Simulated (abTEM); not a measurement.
# RuSi seen along [001] in a scanning transmission electron microscope

RuSi, cubic, space group Pm3̄m (No. 221); a = 2.942 Å. Multislice simulation (abTEM) with 300 keV electrons focused to a probe of 21 mrad half-angle, through 24 Å of crystal along [001], averaged over 2 snapshots of vibrating atoms. The potential is that of free atoms plus the change by bonding from a density by PBE in GPAW (a 450 eV cutoff and 8 × 8 × 8 k-points). Symbols in the lower left quarter mark the atom columns.

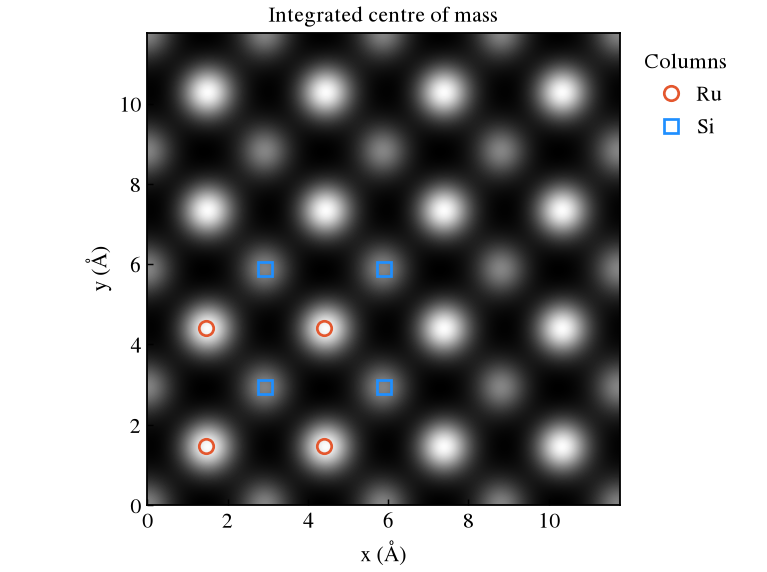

The integrated centre-of-mass signal is built from the deflection of the beam and is bright on the atoms; here the Ru column is the brightest and Si the faintest of the columns.

Whether RuSi takes this structure at room conditions isn't tested here.

Cost of the run (abTEM, STEM image, SiRu): 14 s of wall time on 1 thread of Arm Neoverse V1, shared host.
